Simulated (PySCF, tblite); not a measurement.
# C₅H₈O₃SeSi: geometry, infrared bands and NMR shifts

Aim: predict the infrared bands and NMR shifts of C₅H₈O₃SeSi (`C[Se][Si](O)(O)c1ccco1`).

Programs: tblite 0.8.0 and PySCF 2.14.0, with density-fitted response routines of our own. Each step states its level of theory. These are calculated values for one molecule in the gas phase, unless marked as measured. Atoms count from 0, in the outputs and in this text.

**1. Starting geometry**

18 atoms, charge 0, multiplicity 1; geometry from: force field or distance geometry start.

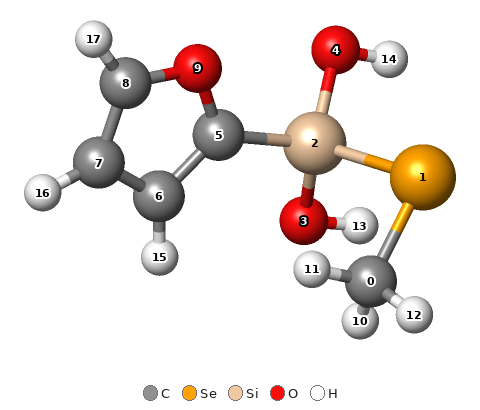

As it starts; carbon grey, selenium orange, silicon light orange, oxygen red, hydrogen white, atoms numbered; sticks join atoms by distance.

**2. Optimising the geometry with GFN2-xTB**

What the job is given:

```
{"job": {"kind": "relax", "xc": "GFN2-xTB", "basis": "xTB"}, "charge": 0, "multiplicity": 1}
C     -1.853500     1.815900    -0.171000
Se    -2.396400     0.402800     1.042000
Si    -0.947200    -1.104400     0.095100
O     -1.330500    -1.268200    -1.583600
O     -1.112000    -2.621900     0.882600
C      0.768200    -0.499000     0.273100
C      1.495300     0.188600    -0.683500
C      2.720900     0.462300    -0.095700
C      2.664800    -0.076400     1.173900
O      1.484300    -0.635200     1.371900
H     -2.037300     1.501000    -1.221400
H     -0.794000     2.061400    -0.021800
H     -2.475500     2.723600     0.049400
H     -2.290600    -1.497400    -1.597000
H     -2.069400    -2.851000     0.774300
H      1.167800     0.460500    -1.662900
H      3.546500     0.987900    -0.546500
H      3.449800    -0.044500     1.909500
```

The run is started by

```sh
$ OMP_NUM_THREADS=1 python probes_run.py task.json out
```

The driver reads the jobs from task.json and runs them one after another.

What it wrote:

```text
step      E/eV     max force
  0    -869.64230    2.704
  1    -869.95512    1.639
  2    -870.05828    0.782
  3    -870.08239    0.638
  4    -870.12072    0.484
  5    -870.13431    0.374
  6    -870.14918    0.362
  7    -870.15926    0.309
  8    -870.16940    0.258
  9    -870.17561    0.167
 10    -870.17996    0.159
 11    -870.18396    0.199
 12    -870.18923    0.204
 13    -870.19524    0.210
 14    -870.19975    0.145
 15    -870.20191    0.107
 16    -870.20349    0.112
 17    -870.20617    0.157
 18    -870.20987    0.196
 19    -870.21378    0.173
 20    -870.21676    0.144
 21    -870.21926    0.140
 22    -870.22161    0.146
 23    -870.22469    0.177
 24    -870.22754    0.176
 25    -870.23043    0.185
 26    -870.23283    0.230
 27    -870.23622    0.142
 28    -870.23900    0.153
 29    -870.24245    0.152
 30    -870.24545    0.274
 31    -870.25003    0.269
 32    -870.25375    0.364
 33    -870.25909    0.170
 34    -870.26158    0.227
 35    -870.26712    0.247
 36    -870.26934    0.188
 37    -870.27246    0.616
 38    -870.27671    0.296
 39    -870.28201    0.184
 40    -870.28604    0.390
 41    -870.28822    0.177
 42    -870.29058    0.182
 43    -870.29356    0.154
 44    -870.29651    0.130
 45    -870.30033    0.123
 46    -870.30230    0.348
 47    -870.30343    0.303
 48    -870.30676    0.110
 49    -870.30919    0.086
 50    -870.31402    0.100
 51    -870.31588    0.104
 52    -870.31772    0.163
 53    -870.31964    0.110
 54    -870.32200    0.103
 55    -870.32405    0.100
 56    -870.32590    0.100
 57    -870.32746    0.102
 58    -870.32894    0.114
 59    -870.32893    0.278
 60    -870.33186    0.107
 61    -870.33321    0.065
 62    -870.33454    0.059
 63    -870.33508    0.059
 64    -870.33546    0.038
 65    -870.33565    0.037
 66    -870.33578    0.028
 67    -870.33591    0.032
 68    -870.33609    0.040
 69    -870.33631    0.037
 70    -870.33654    0.035
 71    -870.33677    0.036
 72    -870.33702    0.040
 73    -870.33735    0.057
 74    -870.33776    0.058
 75    -870.33816    0.054
 76    -870.33843    0.037
 77    -870.33863    0.036
 78    -870.33885    0.027
 79    -870.33911    0.028
 80    -870.33925    0.020
 81    -870.33932    0.024
 82    -870.33937    0.024
 83    -870.33945    0.020
 84    -870.33956    0.015
 85    -870.33963    0.015
 86    -870.33966    0.011
 87    -870.33967    0.007
```

The steps of the relaxation: (not every step is listed)

```csv
step,energy from step 0 (eV),largest force (eV/Å)
0,0.0000,2.7039
1,-0.3128,1.6393
2,-0.4160,0.7820
3,-0.4401,0.6384
4,-0.4784,0.4838
5,-0.4920,0.3742
6,-0.5069,0.3624
7,-0.5170,0.3088
8,-0.5271,0.2578
15,-0.5596,0.1068
22,-0.5793,0.1459
29,-0.6001,0.1523
36,-0.6270,0.1878
43,-0.6513,0.1537
50,-0.6717,0.0997
57,-0.6852,0.1020
64,-0.6932,0.0378
71,-0.6945,0.0362
78,-0.6966,0.0275
82,-0.6971,0.0240
83,-0.6972,0.0198
84,-0.6973,0.0148
85,-0.6973,0.0153
86,-0.6974,0.0110
87,-0.6974,0.0068
```

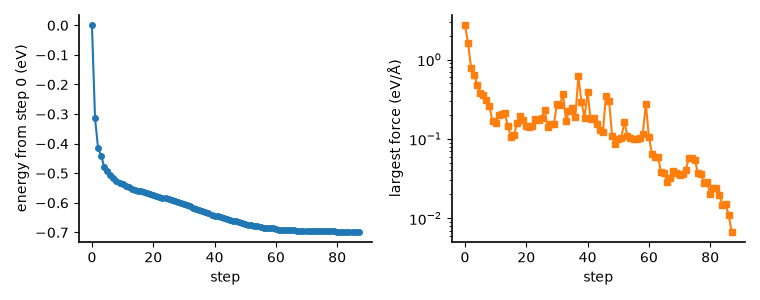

Energy and force, step by step.

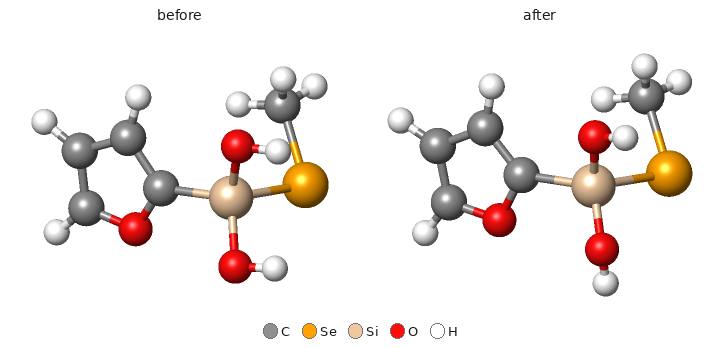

The geometry before (left) and after (right).

Close pairs (by a distance rule), those that changed most:

```csv
bond,before (Å),after (Å),change (Å)
Si2–O3,1.730,1.616,-0.114
Si2–O4,1.718,1.621,-0.097
Si2–C5,1.828,1.868,+0.040
O4–H14,0.990,0.954,-0.037
C5–O9,1.319,1.355,+0.036
C0–H12,1.122,1.086,-0.036
O3–H13,0.987,0.955,-0.032
C0–H10,1.112,1.086,-0.026
```

The final coordinates are the input of the step that follows.

**3. Harmonic vibrations with GFN2-xTB**

What the job is given:

```
{"job": {"kind": "ir", "xc": "GFN2-xTB", "basis": "xTB"}, "charge": 0, "multiplicity": 1}
C     -1.947530     1.939660    -0.110149
Se    -2.527306     0.359565     0.888625
Si    -1.044996    -1.124961    -0.054354
O     -1.293788    -1.273493    -1.644182
O     -1.312008    -2.561466     0.647376
C      0.712452    -0.508121     0.090724
C      1.529812     0.179113    -0.763238
C      2.741507     0.400331    -0.072446
C      2.572616    -0.159216     1.157189
O      1.354592    -0.703871     1.267495
H     -2.058515     1.746509    -1.172789
H     -0.909335     2.148805     0.130007
H     -2.578580     2.771205     0.189484
H     -2.081215    -1.705359    -1.968910
H     -1.289239    -2.646445     1.596898
H      1.286299     0.472179    -1.763310
H      3.614299     0.901771    -0.437651
H      3.222176    -0.229888     2.007574
```

What it wrote:

```text
mode    cm-1     km/mol
  1      17.2      0.03
  2      35.0      2.25
  3      51.4      1.74
  4      93.4      0.94
  5     111.7      2.54
  6     123.2      3.19
  7     168.4      7.05
  8     183.2      7.90
  9     208.9     53.09
 10     226.2      6.86
 11     259.0     35.03
 12     280.5     44.51
 13     289.0     76.11
 14     363.1    133.26
 15     486.7    177.33
 16     569.4     14.81
 17     587.1      4.30
 18     622.3      6.04
 19     773.3      5.78
 20     799.8    283.29
 21     817.7    204.95
 22     826.9      7.20
 23     852.3      0.16
 24     860.5      1.94
 25     873.5    215.31
 26     897.2      8.97
 27     898.2      6.93
 28     922.4     64.66
 29     957.3    194.25
 30    1039.0     32.36
 31    1093.0     11.24
 32    1116.9     14.49
 33    1191.6     70.88
 34    1220.8      6.86
 35    1291.0     18.29
 36    1366.5      6.31
 37    1437.2      4.78
 38    1438.3      5.44
 39    1442.7     30.88
 40    1560.7     19.25
 41    3018.8      6.05
 42    3028.7     12.66
 43    3036.0      7.07
 44    3163.2      5.06
 45    3181.8     24.45
 46    3192.9     13.90
 47    3644.5     42.07
 48    3672.8     41.63
```

The strongest bands and the atoms that carry them (share of the mass-weighted mode):

```csv
cm⁻¹,km/mol,atoms
289,76.1,"H14 23 %, Si2 15 %, O3 15 %, O9 10 %"
363,133.3,"Si2 45 %, O4 16 %, O3 14 %"
487,177.3,Si2 68 %
800,283.3,"H13 68 %, O3 17 %"
818,204.9,H14 81 %
874,215.3,"O4 27 %, Si2 20 %, H13 13 %, O3 12 %"
957,194.2,"Si2 45 %, O3 29 %, O4 18 %"
1192,70.9,"C5 26 %, O9 16 %, C6 15 %, H17 14 %"
```

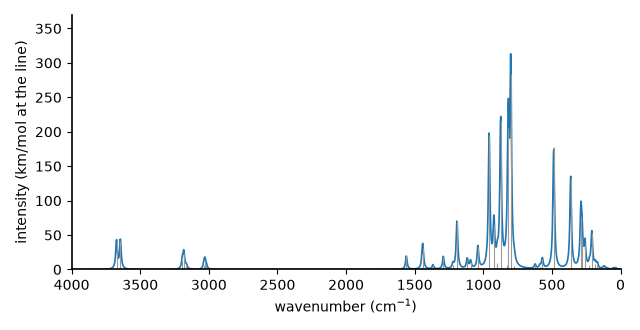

The infrared spectrum from these modes, unscaled. Lines are broadened to a width of 14 cm⁻¹ (Lorentzian).

**4. Nuclear shieldings: PBE0/pcSseg-1**

Same as in step 3 but for these lines:

```diff
@@ -1,2 +1,2 @@
-{"job": {"kind": "ir", "xc": "GFN2-xTB", "basis": "xTB"}, "charge": 0, "multiplicity": 1}
+{"job": {"kind": "nmr", "xc": "PBE0", "basis": "pcSseg-1"}, "charge": 0, "multiplicity": 1}
 C     -1.947530     1.939660    -0.110149
```

With the program's defaults for keys left out, this is: GIAO PBE0/pcSseg-1 NMR shielding, non-relativistic, gas phase.

What it wrote:

```text
coarse grid: 74960 points
cycle   1  E = -3110.7909519428  dE =  7.837e-01  |g| = 1.208e+00  |ddm| = 4.220e+00
cycle   2  E = -3110.5816781587  dE =  2.093e-01  |g| = 1.532e+00  |ddm| = 1.807e+00
cycle   3  E = -3110.9800749533  dE = -3.984e-01  |g| = 2.123e-01  |ddm| = 1.306e+00
cycle   4  E = -3110.9881695197  dE = -8.095e-03  |g| = 4.353e-02  |ddm| = 2.058e-01
cycle   5  E = -3110.9885091177  dE = -3.396e-04  |g| = 2.024e-02  |ddm| = 5.246e-02
cycle   6  E = -3110.9885979903  dE = -8.887e-05  |g| = 5.405e-03  |ddm| = 1.952e-02
cycle   7  E = -3110.9886048245  dE = -6.834e-06  |g| = 1.598e-03  |ddm| = 5.922e-03
final grid: 157640 points
cycle   8  E = -3110.9886228133  dE =  8.237e-07  |g| = 2.424e-03  |ddm| = 4.330e-03
cycle   9  E = -3110.9886199163  dE =  2.897e-06  |g| = 4.141e-03  |ddm| = 6.010e-03
cycle  10  E = -3110.9886242547  dE = -4.338e-06  |g| = 3.939e-04  |ddm| = 3.863e-03
cycle  11  E = -3110.9886242867  dE = -3.204e-08  |g| = 6.255e-05  |ddm| = 3.357e-04
cycle  12  E = -3110.9886242875  dE = -7.576e-10  |g| = 9.964e-06  |ddm| = 4.955e-05
converged SCF energy = -3110.9886242875

GIAO shielding tensors (ppm)
atom      isotropic    diamagn.    paramagn.     s11        s22        s33       span
  0 C      178.846     250.147     -71.301    166.066    176.838    193.635     27.569
  1 Se    1970.233    3003.563   -1033.330   1818.799   1840.376   2251.525    432.726
  2 Si     371.285     878.777    -507.492    336.286    380.328    397.241     60.956
  3 O      274.980     388.424    -113.444    256.027    265.116    303.798     47.771
  4 O      273.553     387.372    -113.820    249.286    274.507    296.866     47.580
  5 C       30.509     262.388    -231.879    -41.063     22.850    109.739    150.802
  6 C       58.492     253.490    -194.998    -39.396     55.512    159.360    198.756
  7 C       70.915     258.290    -187.375    -17.347     66.503    163.588    180.936
  8 C       34.794     251.518    -216.725    -44.393     40.631    108.143    152.536
  9 O       24.131     399.093    -374.962   -128.384    -65.706    266.485    394.869
 10 H       29.702      30.995      -1.294     23.565     27.349     38.190     14.625
 11 H       30.160      32.718      -2.558     23.229     29.645     37.606     14.377
 12 H       30.167      29.089       1.078     23.447     26.927     40.126     16.679
 13 H       29.298      29.380      -0.082     21.582     23.311     43.001     21.420
 14 H       29.301      31.263      -1.962     21.644     24.115     42.145     20.501
 15 H       24.526      33.616      -9.090     21.980     23.212     28.387      6.407
 16 H       25.022      31.276      -6.253     22.891     25.608     26.568      3.677
 17 H       23.986      29.530      -5.544     20.901     24.850     26.208      5.307
```

Run time: 81 s. Hardware: 1 thread of Arm Neoverse V1, shared host; peak memory 1.1 GiB.

The references, computed at this level on geometries of the same kind, shield at (ppm): 1H TMS 31.72, 13C TMS 186.9, 29Si TMS 349.2, 17O H2O 336.1, 77Se Me2Se 1758. Their shielding less the atom's gives the shift. The references are single molecules in the gas phase, so shifts against H2O, NH3, PH3, H3PO4 or CFCl3 are not on the usual liquid scales and can be off by tens of ppm. Atoms listed in one row are averaged.

```csv
atoms,environment,σ (ppm),δ (ppm)
C5,substituted aromatic carbon next to the ring oxygen,30.5,156.4
C8,aromatic CH next to the ring oxygen,34.8,152.1
C6,aromatic CH,58.5,128.4
C7,aromatic CH,70.9,116.0
C0,methyl carbon bonded to Se,178.8,8.1
H17,hydrogen on an aromatic CH next to the ring oxygen,23.99,7.73
H15,hydrogen on an aromatic CH,24.53,7.19
H16,hydrogen on an aromatic CH,25.02,6.69
"H13, H14",hydrogen on an oxygen bonded to Si,29.30,2.42
"H10, H11, H12",hydrogen on a methyl carbon bonded to Se,30.01,1.71
Se1,"selenium bonded to C, Si",1970,-212
Si2,"silicon bonded to C, 2 O, Se",371.3,-22.1
O9,aromatic ring oxygen,24.1,311.9
"O3, O4","oxygen bonded to Si, H",274.3,61.8
```

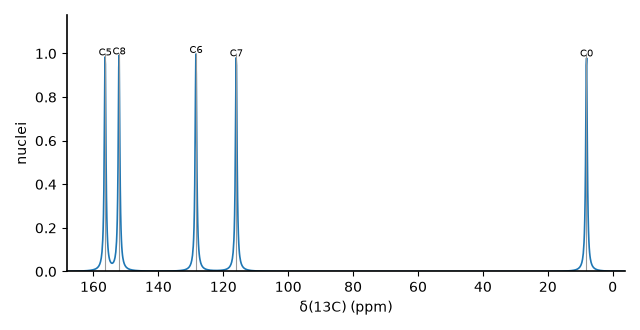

13C lines at the computed shifts, without couplings. Lines are broadened to a width of 0.59 ppm (Lorentzian).

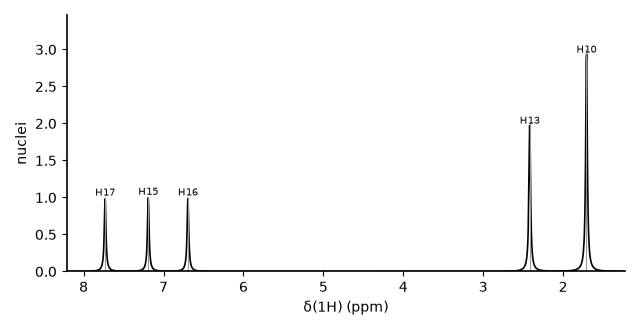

1H lines at the computed shifts, without couplings. Lines are broadened to a width of 0.02 ppm (Lorentzian).

Charges from the same density, by scheme (e):

```csv
atoms,Mulliken,IAO,Hirshfeld,ESP fit
C0,-0.35,-0.53,-0.13,-0.49
Se1,-0.46,-0.17,-0.09,-0.22
Si2,1.22,1.32,0.42,0.46
"O3, O4",-0.54,-0.79,-0.30,-0.62
C5,-0.09,-0.17,-0.05,0.21
C6,-0.13,-0.20,-0.08,-0.09
C7,-0.16,-0.23,-0.09,-0.45
C8,0.17,0.01,0.01,0.08
O9,-0.38,-0.22,-0.06,-0.26
```

Mulliken charges:

C0 -0.35; Se1 -0.46; Si2 1.22; O3 -0.54; O4 -0.54; C5 -0.09; C6 -0.13; C7 -0.16; C8 0.17; O9 -0.38; H10 0.15; H11 0.16; H12 0.15; H13 0.26; H14 0.25; H15 0.09; H16 0.09; H17 0.10

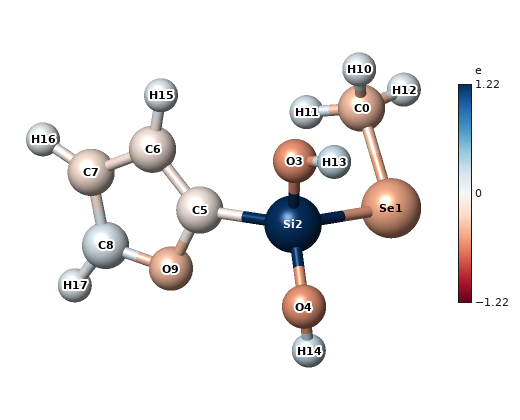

Mulliken charges, as colours on the atoms.

Mayer bond orders: C0–Se1 1.02, Se1–Si2 0.91, Si2–O3 1.07, Si2–O4 1.07, Si2–C5 0.81, C5–C6 1.57, C6–C7 1.27, C7–C8 1.58, C8–O9 1.10, O9–C5 1.00.

Ring of atoms C5, C6, C7, C8, O9: NICS(0) -12.3, NICS(1) -10.9, NICS(1)zz -28.1 ppm (means of both faces).

The fields below are evaluated on a grid from the run's orbitals.

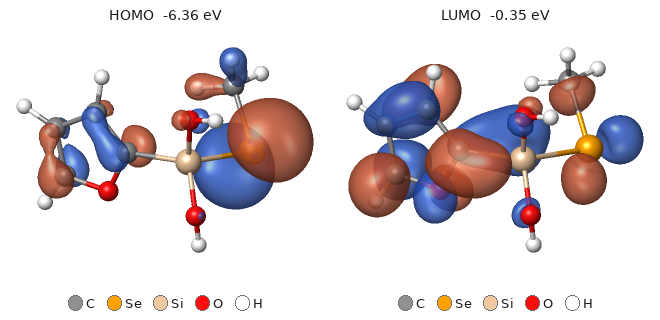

PBE0/pcSseg-1 orbitals near the gap, drawn at the value that encloses 70 % of each; the two colours are the two signs.

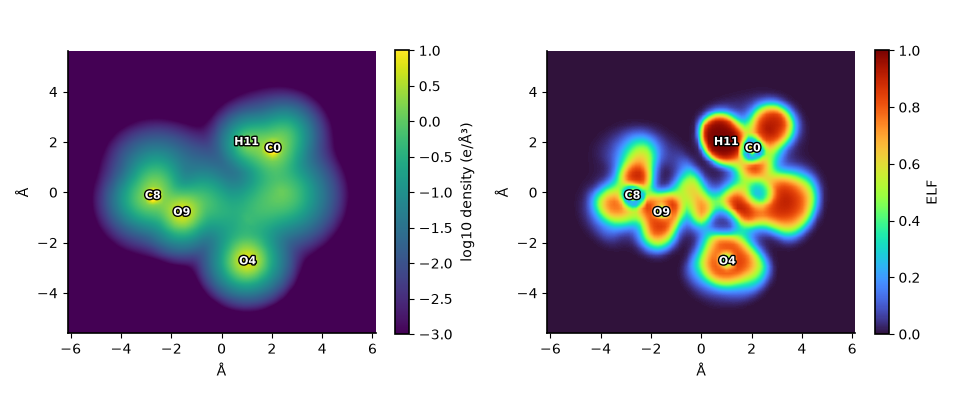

Density (left) and ELF (right) in a plane through or near 5 of the atoms.

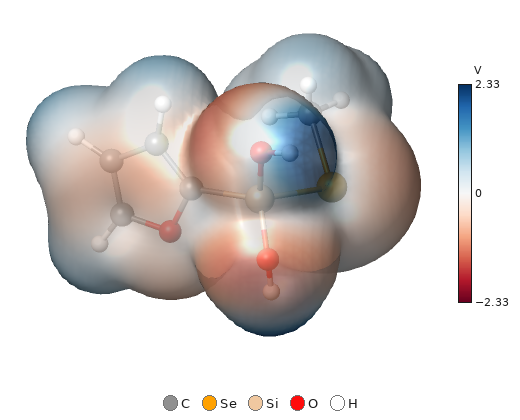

The potential that a unit positive charge feels on the 0.002 e/bohr³ surface, from -1.20 V near O4 to 2.33 V near H14.

**5. What came out**

```
                                                               quantity                                value
                              strongest single infrared mode (GFN2-xTB)                 800 cm⁻¹, 283 km/mol
                                           zero-point energy (GFN2-xTB)                        77.6 kcal/mol
                                 13C shifts against TMS (PBE0/pcSseg-1)  156.4, 152.1, 128.4, 116.0, 8.1 ppm
 1H shifts against TMS (PBE0/pcSseg-1, means over atoms taken as alike)     7.73, 7.19, 6.69, 2.42, 1.71 ppm
                              77Se shifts against Me2Se (PBE0/pcSseg-1)                             -212 ppm
                                29Si shifts against TMS (PBE0/pcSseg-1)                            -22.1 ppm
17O shifts against H2O (PBE0/pcSseg-1, means over atoms taken as alike)                      311.9, 61.8 ppm
                                  surface potential, least and greatest                   -1.20 V and 2.33 V
```

In words: Relaxing lowered the energy by 0.697 eV in 87 steps; the close pair that moved most is Si2–O3, from 1.730 to 1.616 Å. No mode is imaginary among the 48: a minimum at this level. The strongest single mode, at 800 cm⁻¹, moves mainly H13. GFN2-xTB is a fitted tight-binding method: band positions and strengths are rough. Its intensities can rank the bands wrongly. At PBE0/pcSseg-1: Shielding is most anisotropic at Se1 (span 433 ppm, paramagnetic term -1033 ppm). NICS(1)zz of -28 ppm above the planar ring from C5 marks a diatropic (aromatic) ring current. By nearest atom (PBE0/pcSseg-1), the HOMO sits on Se1 70 % and the LUMO on C5, C8 about 17 % each; O9 12 %. Spin-orbit coupling is left out, which matters for shieldings and couplings at and beside the heavy atoms.
